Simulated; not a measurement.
# Mg2CdS: one candidate of a structure search

The task: take a trial cell of Mg2CdS to zero force and stress.

Program: an electronic-structure code. Level of theory: DFT PBE, scalar-relativistic, plane waves, PAW. These are calculated values, not measurements.

2 further runs of the same task are left out: 1 that didn't finish, 1 set aside as unsound or not needed.

**1. The system as given**

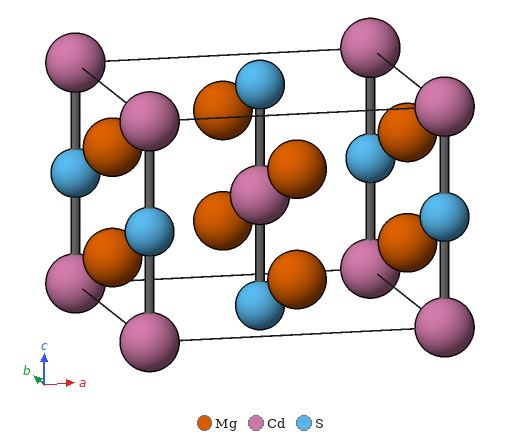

The starting structure, seen slightly off an axis (magnesium orange, cadmium pink, sulfur blue). Atoms on the faces are drawn again on the opposite ones. The cell drawn here is the conventional one.

Structure file:

```
CELL_PARAMETERS angstrom
-2.98301 2.98301 2.20874
2.98301 -2.98301 2.20874
2.98301 2.98301 -2.20874
ATOMIC_POSITIONS crystal
Mg 0.75000 0.25000 0.50000
Mg 0.25000 0.75000 0.50000
Cd 0.00000 0.00000 0.00000
S 0.50000 0.50000 0.00000
```

The cell is invented: random cell by space group and Wyckoff sites (I4/mmm, No. 139). The dimensions are guesses.

**2. A first look at the guess**

input.yaml

```yaml
crystal:
  lattice:
    - [-2.98300783, 2.98300783, 2.20873619]
    - [2.98300783, -2.98300783, 2.20873619]
    - [2.98300783, 2.98300783, -2.20873619]
  atoms:
    - { symbol: Mg, position: [0.75, 0.25, 0.5] }
    - { symbol: Mg, position: [0.25, 0.75, 0.5] }
    - { symbol: Cd, position: [0.0, 0.0, 0.0] }
    - { symbol: S, position: [0.5, 0.5, 0.0] }
basis:
  ecutwfc: 420
kpoints:
  mp_grid: { grid: [6, 6, 6] }
hamiltonian:
  xc: pbe
scf:
  occupations: { method: gaussian, width: 0.1 }
  lower_state_search: "off"
output:
  forces: true
  stress: true
  eigenvalues: true
```

The run is started by

```
$ dft run input.yaml --threads 1 --pin off --max-ram 2560MiB --backend cpu --events-out ev --progress --plain --runs-dir out
```

The log of the run, shortened:

```text
[...]
SCF converged after 6 iterations
Free energy (F): -13000.445850 eV
[...]
E sigma→0 (E₀):  -13000.441038 eV
Entropy (-TS):   -0.009624 eV (-2.406 meV/atom)
Fermi energy:    9.403229 eV
[...]
--- Forces (eV/Å), atoms counted from 1 ---
  atom   1  Mg     0.00000000     0.00000000     0.00000000
  atom   2  Mg    -0.00000000    -0.00000000     0.00000000
  atom   3  Cd    -0.00000000     0.00000000    -0.00000000
  atom   4  S     -0.00000000     0.00000000    -0.00000000
[...]
--- Stress (GPa, compression-positive) ---
       -0.176833       0.000000      -0.000000
        0.000000      -0.176833      -0.000000
        0.000000       0.000000      73.602395
  P = ⅓ Tr σ = 24.4162 GPa (244.162 kbar)
--- Band table (eV; the first three rows and the last of 30) ---
[...]
```

It took 3.4 s on 1 thread of Arm Neoverse V1, shared host; peak memory 0.35 GiB.

The probe gives pressure 24.4 GPa, largest force 0.00 eV/Å, gap on this mesh none (metal). A cheap, loose relaxation comes first.

**3. Coarse relaxation**

Changes to input.yaml since step 2:

```diff
@@ -23 +23,6 @@
   eigenvalues: true
+relax:
+  adjacent_minimum: "off"
+  f_tol: 0.04
+  max_steps: 70
+  cell: { stress_tol: 0.4 }
```

The run is started by

```
$ dft run input.yaml --threads 1 --pin off --max-ram 2560MiB --backend cpu --events-out ev --progress --plain --runs-dir out
```

The log of the run:

```text
Warning: RAYON_NUM_THREADS=1 ignored (pool sized by the plan → 1); use --threads N
Engine: dft, aarch64-unknown-linux-gnu
Pseudopotentials: kind: paw
Pseudopotential: Mg, paw, valence charge 10, recommended cutoff 420 eV (normal), Mg.paw
Pseudopotential: Cd, paw, valence charge 20, recommended cutoff 420 eV (normal), Cd.paw
Pseudopotential: S, paw, valence charge 6, recommended cutoff 420 eV (normal), S.paw
Functional definition: PBE
  parameter kappa = 0.804
  parameter beta = 0.06672455060314922
  exchange = pbe_x(kappa = kappa, mu = beta*pi^2/3)
  correlation = pbe_c(beta = beta)
Crystal: 4 atoms, lattice volume = 78.616 Å³
Basis set: ecut = 420 eV, 1523 PW (Γ), exchange–correlation on 64×64×64 points (8 copies of the dense FFT grid, shifted against one another)
Bands: 28, of which v1, the nominal top of the filled ones, is band 23 counted from 1 (22 counted from 0)
Symmetry: 16 space group operations
Space group: I4/mmm (ITA 139), of the structure as read, at distance tolerance 4.3e-5 Å
k-points: 30 of 216
Non-local potential: Mg, projectors of the file, l = 0: 3, l = 1: 2, l = 2: 1
Non-local potential: Cd, projectors of the file, l = 0: 3, l = 1: 2, l = 2: 2, l = 3: 1
Non-local potential: S, projectors of the file, l = 0: 2, l = 1: 2, l = 2: 2
PAW form: soft (Blöchl's): semilocal exchange-correlation on the pseudo side does not see the compensation charge
PAW one-centre angular grid: Mg, 110 points (default); XC on 64 Gauss nodes
PAW one-centre angular grid: Cd, 590 points (default); XC on 64 Gauss nodes
PAW one-centre angular grid: S, 110 points (default); XC on 64 Gauss nodes
Initial density: superposition of atomic densities (neutral atoms: chi_scale 0, normalization atom), corrected by the library's trained network
Initial wavefunctions: pseudopotential atomic-orbital guess
Functional: x = pbe(κ = 0.804, μ = 0.2195149727645171), c = pbe(β = 0.06672455060314922)
SCF iter   1: F=—  HF=-13000.445696 eV  |F-HF|=—  |Δ(HF+E_count)|=         —  Δρ=2.29e-3  dr2=4.75e-3  ethr=1.77e-3  ⟨swp⟩=5.9  Hψ=3495  notcnv=0
preconditioner: auto → none  [insulator: Δε(μ)=0.169 eV  Ē_g=10.385 eV  σ=0.100 eV  W_gap=0.63  n_scr=16 (ndim 8)  ℏωp=19.6 eV  f_vac=0.000  D(μ)=1.93/eV (n_scr^D=16)  ε∞_Penn≈4.6]
SCF iter   2: F=—  HF=-13000.445653 eV  |F-HF|=—  |Δ(HF+E_count)|=   4.28e-5  Δρ=9.73e-4  dr2=7.10e-4  ethr=1.03e-5  ⟨swp⟩=2.0  Hψ=1351  notcnv=0
SCF iter   3: F=—  HF=-13000.445819 eV  |F-HF|=—  |Δ(HF+E_count)|=   1.67e-4  Δρ=1.86e-4  dr2=2.50e-5  ethr=1.54e-6  ⟨swp⟩=2.2  Hψ=992  notcnv=0
SCF iter   4: F=—  HF=-13000.445849 eV  |F-HF|=—  |Δ(HF+E_count)|=   2.99e-5  Δρ=4.37e-5  dr2=1.08e-6  ethr=5.44e-8  ⟨swp⟩=2.0  Hψ=1142  notcnv=0
SCF iter   5: F=—  HF=-13000.445850 eV  |F-HF|=—  |Δ(HF+E_count)|=   4.51e-7  Δρ=2.03e-5  dr2=2.79e-7  ethr=2.34e-9  ⟨swp⟩=2.0  Hψ=1418  notcnv=0
SCF iter   6: F=-13000.445850 eV  HF=-13000.445850 eV  |F-HF|=1.45e-9  |Δ(HF+E_count)|=   5.19e-8  Δρ=2.43e-6  dr2=3.17e-9  ethr=2.17e-10  ⟨swp⟩=6.9  Hψ=3424  notcnv=0
SCF 1 converged in 6 iterations: F = -13000.445850 eV  dr2 = 3.17e-9
relax step   1: F+E_penalty+E_count = -13000.44584971 eV  Δ(F+E_penalty+E_count) = +0.000e0 eV  max|allowed force component| = 3.903e-18 eV/Å  Δτ_max = 0.0000 Å  P = +24.416 GPa  Ω = 78.616 Å³  (6 SCF iters, dr2 threshold 1.00e-7 eV, accepted)
Crystal: 4 atoms, lattice volume = 82.399 Å³
Basis set: ecut = 420 eV, 1587 PW (Γ), exchange–correlation on 64×64×64 points (8 copies of the dense FFT grid, shifted against one another)
Initial density: handed on by an earlier stage of this run
Initial wavefunctions: those handed on with the density
iter 1 solved again at ethr=7.42e-5 eV; its pass at ethr=3.10e-3 eV (dr2=3.41e-2 eV) is discarded
SCF iter   1: F=—  HF=-13001.910338 eV  |F-HF|=—  |Δ(HF+E_count)|=         —  Δρ=4.95e-3  dr2=3.49e-2  ethr=7.42e-5  ⟨swp⟩=1.0  Hψ=4232  notcnv=0
preconditioner: auto → Kerker (q_TF=auto, 2.476 Å⁻¹)  [metal: Δε(μ)=0.115 eV  Ē_g=10.215 eV  σ=0.100 eV  W_gap=0.46  n_scr=16 (ndim 8)  ℏωp=19.2 eV  f_vac=0.000  D(μ)=2.53/eV (n_scr^D=16)]
SCF iter   2: F=—  HF=-13001.902128 eV  |F-HF|=—  |Δ(HF+E_count)|=   8.21e-3  Δρ=2.48e-3  dr2=1.08e-2  ethr=7.42e-5  ⟨swp⟩=2.1  Hψ=973  notcnv=0
SCF iter   3: F=—  HF=-13001.898689 eV  |F-HF|=—  |Δ(HF+E_count)|=   3.44e-3  Δρ=7.11e-4  dr2=1.19e-3  ethr=2.36e-5  ⟨swp⟩=2.0  Hψ=929  notcnv=0
SCF iter   4: F=—  HF=-13001.898367 eV  |F-HF|=—  |Δ(HF+E_count)|=   3.22e-4  Δρ=2.79e-4  dr2=7.07e-5  ethr=2.60e-6  ⟨swp⟩=2.0  Hψ=1148  notcnv=0
SCF iter   5: F=—  HF=-13001.898378 eV  |F-HF|=—  |Δ(HF+E_count)|=   1.08e-5  Δρ=7.72e-5  dr2=3.65e-6  ethr=1.54e-7  ⟨swp⟩=2.0  Hψ=1159  notcnv=0
SCF iter   6: F=-13001.898378 eV  HF=-13001.898378 eV  |F-HF|=1.03e-7  |Δ(HF+E_count)|=   1.93e-7  Δρ=1.84e-5  dr2=2.48e-7  ethr=8.70e-10  ⟨swp⟩=6.5  Hψ=4041  notcnv=0
SCF 2 converged in 6 iterations: F = -13001.898378 eV  dr2 = 2.48e-7
relax step   2: F+E_penalty+E_count = -13001.89837814 eV  Δ(F+E_penalty+E_count) = -1.453e0 eV  max|allowed force component| = 1.388e-17 eV/Å  Δτ_max = 0.0000 Å  P = +15.768 GPa  Ω = 82.399 Å³  energy of the carried Pulay correction = -6.971e-4 eV  (6 SCF iters, dr2 threshold 4.00e-7 eV, accepted)
Crystal: 4 atoms, lattice volume = 85.714 Å³
Basis set: ecut = 420 eV, 1701 PW (Γ), exchange–correlation on 64×64×64 points (8 copies of the dense FFT grid, shifted against one another)
iter 1 solved again at ethr=3.94e-5 eV; its pass at ethr=3.10e-3 eV (dr2=1.81e-2 eV) is discarded
SCF iter   1: F=—  HF=-13002.873332 eV  |F-HF|=—  |Δ(HF+E_count)|=         —  Δρ=3.63e-3  dr2=1.88e-2  ethr=3.94e-5  ⟨swp⟩=2.0  Hψ=4347  notcnv=0
preconditioner: auto → Kerker (q_TF=auto, 2.459 Å⁻¹)  [metal: Δε(μ)=0.059 eV  Ē_g=9.954 eV  σ=0.100 eV  W_gap=0.32  n_scr=16 (ndim 8)  ℏωp=18.8 eV  f_vac=0.000  D(μ)=1.97/eV (n_scr^D=12)]
SCF iter   2: F=—  HF=-13002.868748 eV  |F-HF|=—  |Δ(HF+E_count)|=   4.58e-3  Δρ=1.86e-3  dr2=6.04e-3  ethr=3.94e-5  ⟨swp⟩=2.0  Hψ=1025  notcnv=0
SCF iter   3: F=—  HF=-13002.866754 eV  |F-HF|=—  |Δ(HF+E_count)|=   1.99e-3  Δρ=5.53e-4  dr2=7.53e-4  ethr=1.31e-5  ⟨swp⟩=1.9  Hψ=940  notcnv=0
SCF iter   4: F=—  HF=-13002.866539 eV  |F-HF|=—  |Δ(HF+E_count)|=   2.15e-4  Δρ=2.19e-4  dr2=5.41e-5  ethr=1.64e-6  ⟨swp⟩=2.0  Hψ=1130  notcnv=0
SCF iter   5: F=—  HF=-13002.866518 eV  |F-HF|=—  |Δ(HF+E_count)|=   2.16e-5  Δρ=6.60e-5  dr2=3.26e-6  ethr=1.18e-7  ⟨swp⟩=2.0  Hψ=1151  notcnv=0
SCF iter   6: F=-13002.866518 eV  HF=-13002.866518 eV  |F-HF|=3.60e-8  |Δ(HF+E_count)|=   8.02e-8  Δρ=1.81e-5  dr2=3.01e-7  ethr=8.70e-10  ⟨swp⟩=6.5  Hψ=4009  notcnv=0
SCF 3 converged in 6 iterations: F = -13002.866518 eV  dr2 = 3.01e-7
relax step   3: F+E_penalty+E_count = -13002.86651762 eV  Δ(F+E_penalty+E_count) = -9.681e-1 eV  max|allowed force component| = 3.469e-18 eV/Å  Δτ_max = 0.0000 Å  P = +9.364 GPa  Ω = 85.714 Å³  energy of the carried Pulay correction = -1.314e-3 eV  (6 SCF iters, dr2 threshold 4.00e-7 eV, accepted)
[... from here on, the SCF cycles and remarks between the steps are left out ...]
relax step   4: F+E_penalty+E_count = -13003.45950079 eV  Δ(F+E_penalty+E_count) = -5.930e-1 eV  max|allowed force component| = 1.128e-17 eV/Å  Δτ_max = 0.0000 Å  P = +4.812 GPa  Ω = 88.146 Å³  energy of the carried Pulay correction = -1.801e-3 eV  (6 SCF iters, dr2 threshold 4.00e-7 eV, accepted)
relax step   5: F+E_penalty+E_count = -13003.82862499 eV  Δ(F+E_penalty+E_count) = -3.691e-1 eV  max|allowed force component| = 6.939e-18 eV/Å  Δτ_max = 0.0000 Å  P = +2.130 GPa  Ω = 88.366 Å³  energy of the carried Pulay correction = -1.998e-3 eV  (6 SCF iters, dr2 threshold 4.00e-7 eV, accepted)
relax step   6: F+E_penalty+E_count = -13004.13806929 eV  Δ(F+E_penalty+E_count) = -3.094e-1 eV  max|allowed force component| = 1.908e-17 eV/Å  Δτ_max = 0.0000 Å  P = +0.901 GPa  Ω = 85.844 Å³  energy of the carried Pulay correction = -1.837e-3 eV  (7 SCF iters, dr2 threshold 4.00e-7 eV, accepted)
relax step   7: F+E_penalty+E_count = -13004.31756387 eV  Δ(F+E_penalty+E_count) = -1.795e-1 eV  max|allowed force component| = 1.041e-17 eV/Å  Δτ_max = 0.0000 Å  P = +0.292 GPa  Ω = 82.067 Å³  energy of the carried Pulay correction = -1.487e-3 eV  (6 SCF iters, dr2 threshold 4.00e-7 eV, accepted)
relax step   8: F+E_penalty+E_count = -13004.34046138 eV  Δ(F+E_penalty+E_count) = -2.290e-2 eV  max|allowed force component| = 3.123e-17 eV/Å  Δτ_max = 0.0000 Å  P = +0.579 GPa  Ω = 80.038 Å³  energy of the carried Pulay correction = -1.274e-3 eV  (5 SCF iters, dr2 threshold 4.00e-7 eV, accepted)
relax step   9: F+E_penalty+E_count = -13004.34144548 eV  Δ(F+E_penalty+E_count) = -9.841e-4 eV  max|allowed force component| = 1.041e-17 eV/Å  Δτ_max = 0.0000 Å  P = -0.160 GPa  Ω = 80.846 Å³  energy of the carried Pulay correction = -1.412e-3 eV  (5 SCF iters, dr2 threshold 4.00e-7 eV, accepted)
relax step  10: F+E_penalty+E_count = -13004.52504372 eV  Δ(F+E_penalty+E_count) = -1.836e-1 eV  max|allowed force component| = 3.123e-17 eV/Å  Δτ_max = 0.0000 Å  P = +2.656 GPa  Ω = 80.846 Å³  stress off target by 7.48e0 GPa  SCF on the basis re-selected at this cell (its energy is not comparable with the rows above)  (6 SCF iters)
relax step  11: F+E_penalty+E_count = -13004.62880350 eV  Δ(F+E_penalty+E_count) = -1.038e-1 eV  max|allowed force component| = 4.163e-17 eV/Å  Δτ_max = 0.0000 Å  P = +2.056 GPa  Ω = 81.413 Å³  energy of the carried Pulay correction = -5.092e-5 eV  (6 SCF iters, dr2 threshold 4.00e-7 eV, accepted)
relax step  12: F+E_penalty+E_count = -13004.67515762 eV  Δ(F+E_penalty+E_count) = -4.635e-2 eV  max|allowed force component| = 1.214e-17 eV/Å  Δτ_max = 0.0000 Å  P = +0.284 GPa  Ω = 84.301 Å³  energy of the carried Pulay correction = -4.350e-4 eV  (6 SCF iters, dr2 threshold 4.00e-7 eV, accepted)
relax step  13: F+E_penalty+E_count = -13004.67789117 eV  Δ(F+E_penalty+E_count) = -2.734e-3 eV  max|allowed force component| = 1.041e-17 eV/Å  Δτ_max = 0.0000 Å  P = +0.079 GPa  Ω = 84.666 Å³  energy of the carried Pulay correction = -4.850e-4 eV  (5 SCF iters, dr2 threshold 4.00e-7 eV, accepted)
Basis set: ecut = 420 eV, 1659 PW (Γ), exchange–correlation on 72×72×72 points (8 copies of the dense FFT grid, shifted against one another)
iter 1 solved again at ethr=1.22e-8 eV; its pass at ethr=3.10e-3 eV (dr2=5.62e-6 eV) is discarded
SCF iter   1: F=—  HF=-13004.678383 eV  |F-HF|=—  |Δ(HF+E_count)|=         —  Δρ=9.00e-5  dr2=7.05e-7  ethr=1.22e-8  ⟨swp⟩=4.1  Hψ=5585  notcnv=0
preconditioner: auto → Kerker (q_TF=auto, 2.465 Å⁻¹)  [metal: Δε(μ)=0.048 eV  Ē_g=9.541 eV  σ=0.100 eV  W_gap=0.26  n_scr=18 (ndim 8)  ℏωp=18.9 eV  f_vac=0.000  D(μ)=2.08/eV (n_scr^D=14)]
SCF iter   2: F=—  HF=-13004.678412 eV  |F-HF|=—  |Δ(HF+E_count)|=   2.97e-5  Δρ=4.68e-5  dr2=1.99e-7  ethr=1.53e-9  ⟨swp⟩=2.6  Hψ=1447  notcnv=0
SCF iter   3: F=—  HF=-13004.678416 eV  |F-HF|=—  |Δ(HF+E_count)|=   3.73e-6  Δρ=2.21e-6  dr2=3.86e-9  ethr=4.33e-10  ⟨swp⟩=2.0  Hψ=1435  notcnv=0
SCF iter   4: F=-13004.678416 eV  HF=-13004.678416 eV  |F-HF|=3.27e-10  |Δ(HF+E_count)|=  6.02e-10  Δρ=8.62e-7  dr2=1.08e-9  ethr=5.57e-12  ⟨swp⟩=4.5  Hψ=2856  notcnv=0
SCF 14 converged in 4 iterations: F = -13004.678416 eV  dr2 = 1.08e-9
relax step  14: F+E_penalty+E_count = -13004.67841601 eV  Δ(F+E_penalty+E_count) = -5.248e-4 eV  max|allowed force component| = 3.469e-18 eV/Å  Δτ_max = 0.0000 Å  P = +0.081 GPa  Ω = 84.666 Å³  stress off target by 2.79e-1 GPa  SCF on the basis re-selected at this cell (its energy is not comparable with the rows above)  (4 SCF iters)
basis re-selected at this cell: Δ(F+E_penalty+E_count) = -5.248e-4 eV, ΔP = +0.002 GPa vs the last step (what re-selecting the basis moved, of the pressure what is left beyond the Pulay correction that the steps carried, after the strain that the cell walked since its last selection, with what the two solves' SCF thresholds leave and, on support functions, any second-order correction that the steps lacked; it is no measure of the basis error at this ecutwfc). The dense FFT grid was sized anew with the basis: this SCF ran on 36×36×36 points, the steps before it on 32×32×32, so part of this shift can come from that change (see relax.cell in the input reference). This SCF's stress stands 2.79e-1 GPa from its target on what of the cell is left free (relax.cell.stress_tol is 4.00e-1 GPa) and its largest allowed force component is 3.47e-18 eV/Å (relax.f_tol is 4.00e-2 eV/Å): within both
SCF converged after 4 iterations
Free energy (F): -13004.678416 eV
Harris-Foulkes:  -13004.678416 eV  (|F-HF|=3.27e-10)
Internal energy: -13004.668026 eV  (E = F + TS)
E sigma→0 (E₀):  -13004.673221 eV
Entropy (-TS):   -0.010390 eV (-2.597 meV/atom)
Fermi energy:    8.837063 eV
--- Per-component energies (eV) ---
  E_band       = -1167.784653
  E_kinetic    = 761.097812
  E_local      = -6902.371486  (includes V_loc(G=0)·N_el)
  E_nonlocal   = 251.440619
  E_hartree    = 2853.113203
  E_xc         = -331.393558
  E_vxc        = -383.354530  (∫ρ·V_xc dr)
  E_paw        = -5267.456024  (= ΣΔE_a)
  E_vpaw       = -600.823462  (= ΣTr[D̂ρ^β])
  E_aug_tail   = 0.000013  (compensation charges beyond the density's cutoff)
  E_ewald      = -4369.098604
  E_smearing   = -0.010390  (= −TS)
  E_closure    = 0.000000  (closes the sum)
  Σ components = -13004.678416   (vs F -13004.678416, Δ=0.00e0)
--- Forces (eV/Å), atoms counted from 1 ---
  atom   1  Mg     0.00000000    -0.00000000     0.00000000
  atom   2  Mg     0.00000000    -0.00000000     0.00000000
  atom   3  Cd     0.00000000     0.00000000     0.00000000
  atom   4  S     -0.00000000     0.00000000     0.00000000
  max |Σ_I F_I| component: 1.39e-17 eV/Å
--- Stress (GPa, compression-positive) ---
       -0.018301      -0.000000       0.000000
       -0.000000      -0.018301      -0.000000
        0.000000      -0.000000       0.279112
  P = ⅓ Tr σ = 0.0808 GPa (0.808 kbar)
--- Band table (eV; the first three rows and the last of 30) ---
  k-point 0: bands = ["-94.2855", "-68.0580", "-68.0567", "-55.3356", "-55.3246", "-55.3246", "-34.8203", "-34.8203", "-34.8191", "-34.8191", "-34.8074", "-34.7901", "-4.5342", "-0.2626", "-0.2626", "-0.2538", "-0.1513", "-0.1435", "3.4628", "5.2167", "5.4155", "5.4155", "10.2236", "10.7357", "10.7357", "10.8513", "10.8513", "12.1067"]
  k-point 1: bands = ["-94.2855", "-68.0580", "-68.0568", "-55.3356", "-55.3246", "-55.3246", "-34.8204", "-34.8199", "-34.8196", "-34.8191", "-34.8075", "-34.7901", "-4.4625", "-0.2722", "-0.2452", "-0.2441", "-0.1570", "-0.1374", "3.1200", "5.0069", "5.2546", "5.9996", "8.8513", "9.7016", "9.9556", "11.1008", "12.1700", "12.9654"]
  k-point 2: bands = ["-94.2855", "-68.0579", "-68.0568", "-55.3356", "-55.3246", "-55.3246", "-34.8215", "-34.8205", "-34.8190", "-34.8181", "-34.8076", "-34.7900", "-4.3220", "-0.2916", "-0.2258", "-0.2044", "-0.1383", "-0.1042", "2.8407", "4.6283", "4.9294", "5.4782", "8.8808", "9.1600", "9.8017", "11.6869", "13.6590", "14.5086"]
  k-point 29: bands = ["-94.2855", "-68.0578", "-68.0570", "-55.3357", "-55.3246", "-55.3246", "-34.8220", "-34.8220", "-34.8176", "-34.8176", "-34.8080", "-34.7897", "-4.1922", "-0.3214", "-0.1878", "-0.1878", "-0.1083", "-0.0308", "3.2751", "4.2838", "4.2838", "4.6832", "7.6416", "10.5768", "10.5768", "10.7783", "13.0774", "15.2005"]
--- Relaxed structure (12 steps of the walk, 12 accepted, 2 SCFs on fresh bases) ---
  F+E_penalty+E_count = -13004.67841601 eV   max|allowed force component| = 3.469e-18 eV/Å   (the final SCF, on the basis selected at the relaxed cell)
  cell:  # Å, volume = 84.6659 Å³
    - [-2.5865323162085705, 2.5865323162085705, 3.1638272104918173]
    - [2.5865323162085705, -2.5865323162085705, 3.1638272104918173]
    - [2.5865323162085705, 2.5865323162085705, -3.1638272104918173]
  atoms:
    - { symbol: Mg, position: [0.75, 0.25, 0.5] }
    - { symbol: Mg, position: [0.25, 0.75, 0.5] }
    - { symbol: Cd, position: [6.559513786825014e-35, -1.6843520324883918e-34, 2.472748136034846e-35] }
    - { symbol: S, position: [0.5, 0.5, -1.7703661494964464e-35] }
```

Wall time 56 s (1 thread of Arm Neoverse V1, shared host); peak memory 0.39 GiB.

Step by step:

| step | energy from step 1 (eV/cell) | largest force component (eV/Å) | pressure (GPa) | volume (Å³) |
| --- | --- | --- | --- | --- |
| 1 | 0.0000 | 0.0000 | 24.42 | 78.62 |
| 2 | -1.4525 | 0.0000 | 15.77 | 82.40 |
| 3 | -2.4207 | 0.0000 | 9.36 | 85.71 |
| 4 | -3.0137 | 0.0000 | 4.81 | 88.15 |
| 5 | -3.3828 | 0.0000 | 2.13 | 88.37 |
| 6 | -3.6922 | 0.0000 | 0.90 | 85.84 |
| 7 | -3.8717 | 0.0000 | 0.29 | 82.07 |
| 8 | -3.8946 | 0.0000 | 0.58 | 80.04 |
| 9 | -3.8956 | 0.0000 | -0.16 | 80.85 |
| 10 | -4.0792 | 0.0000 | 2.66 | 80.85 |
| 11 | -4.1830 | 0.0000 | 2.06 | 81.41 |
| 12 | -4.2293 | 0.0000 | 0.28 | 84.30 |
| 13 | -4.2320 | 0.0000 | 0.08 | 84.67 |
| 14 | -4.2326 | 0.0000 | 0.08 | 84.67 |

Step 1 is the start. Steps 10, 14 each repeat the geometry before them on a plane-wave basis chosen anew, so the energy can jump there without any move.

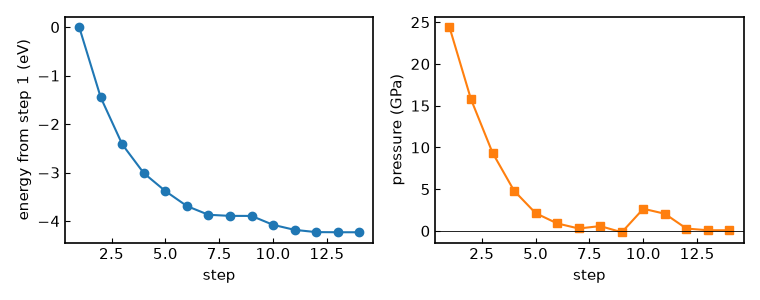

Energy and pressure along the relaxation.

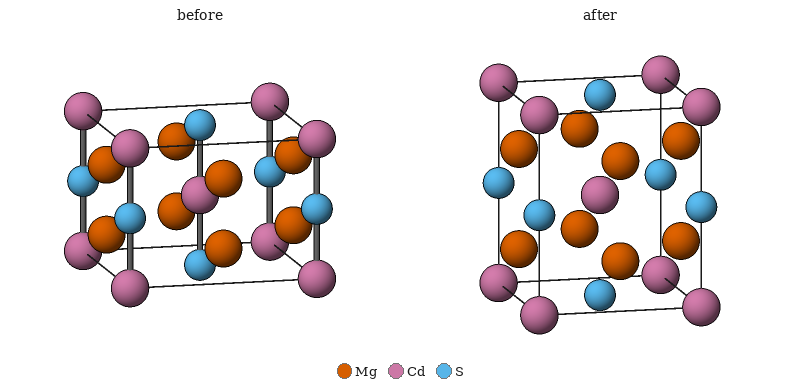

Before and after, at one scale.

Lengths and angles in the start's conventional setting:

|  | before | after | change |
| --- | --- | --- | --- |
| a (Å) | 5.966 | 5.173 | -13.3 % |
| b (Å) | 5.966 | 5.173 | -13.3 % |
| c (Å) | 4.417 | 6.328 | +43.2 % |
| volume (Å³/atom) | 19.65 | 21.17 | +7.7 % |
| shortest distance (Å) | 2.209 | 3.032 | +37.3 % |
| space group (0.01 Å) | I4/mmm | I4/mmm | same |

The run keeps the 16 symmetry operations of the start, so it could not have lowered the symmetry.

[end of part 1 of 4]
